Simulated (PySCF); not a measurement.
Atomic calculation, with input and output: Zn²⁺

- system: Zn²⁺, configuration 1s2 2s2 2p6 3s2 3p6 3d9 4s1, multiplicity 3.
- method: unrestricted PBE0, x2c-TZVPPall plus 1 even-tempered diffuse shell per l, spin-free X2C-1e, Gaussian nucleus (PySCF)

## The input
```python
from pyscf import gto, scf, dft, mp, cc
import basis_set_exchange as bse
mol = gto.M(atom="Zn 0 0 0", charge=2, spin=2, symmetry="D2h",
            basis=gto.basis.parse(bse.get_basis("x2c-TZVPPall", elements=["Zn"], fmt="nwchem", augment_diffuse=1)),
            nucmod="G")
mf = dft.UKS(mol, xc="PBE0").sfx2c1e()
mf.irrep_nelec = {'Ag': (6, 4), 'B1g': (1, 1), 'B2g': (1, 1), 'B3g': (1, 1), 'B1u': (2, 2), 'B2u': (2, 2), 'B3u': (2, 2)}
mf.kernel()
```

The script is an equivalent of what the driver set up; the driver started from orbitals of its own, so the log can be shorter than this script's would be, and it computed the properties (radii, ⟨L²⟩, response) afterwards. It held the occupations shell by shell, which the script's counts by irreducible representation don't always enforce.

## Log (extracts)
```
damping factor = 0
level_shift factor = 0
DIIS = <class 'pyscf.scf.diis.CDIIS'>
diis_start_cycle = 1
diis_space = 10
diis_damp = 0
SCF conv_tol = 1e-09
SCF conv_tol_grad = None
number electrons alpha = 15  beta = 13
XC functionals = PBE0
    C. Adamo and V. Barone.,  J. Chem. Phys. 110, 6158 (1999)
    M. Ernzerhof and G. E. Scuseria.,  J. Chem. Phys. 110, 5029 (1999)
cycle= 1 E= -1794.2910334603  delta_E= -0.00913  |g|= 0.102  |ddm|= 0.161
cycle= 2 E= -1794.29018341111  delta_E= 0.00085  |g|= 0.134  |ddm|= 0.0762
cycle= 3 E= -1794.29230147169  delta_E= -0.00212  |g|= 0.00106  |ddm|= 0.0317
cycle= 4 E= -1794.29230171936  delta_E= -2.48e-07  |g|= 0.000236  |ddm|= 0.00177
cycle= 5 E= -1794.29230173187  delta_E= -1.25e-08  |g|= 1.68e-05  |ddm|= 0.000359
cycle= 6 E= -1794.29230173198  delta_E= -1.06e-10  |g|= 3.85e-06  |ddm|= 1.37e-05
converged SCF energy = -1794.29230173198  <S^2> = 2.0002526  2S+1 = 3.0001684
```

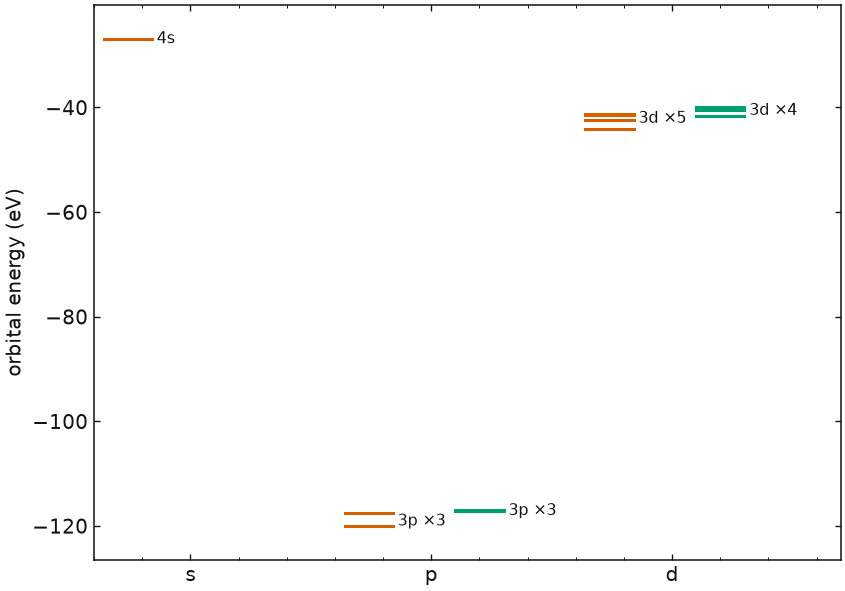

**Figure 1.** Orbital energies of the mean field, from the top down to −119.9 eV, by angular momentum, α spin at the left of each column and β at the right; ×n counts the orbitals under one label. Empty levels that the record names by l alone aren't drawn. The highest filled orbital is 4s α at −26.9 eV, the lowest empty one d β at −33.2 eV.

## Key numbers

| quantity | value |
| --- | --- |
| outcome | converged |
| total energy | −1794.2923 hartree |
| ⟨S²⟩ | 2.000 |
| ⟨L²⟩ | 6.01 |
| SCF iterations | 6 |
| hardware | 1 CPU thread, shared host |
| CPU time | 1.9 s (integrals apart) |

## Remarks

This is not the ground configuration of the species.
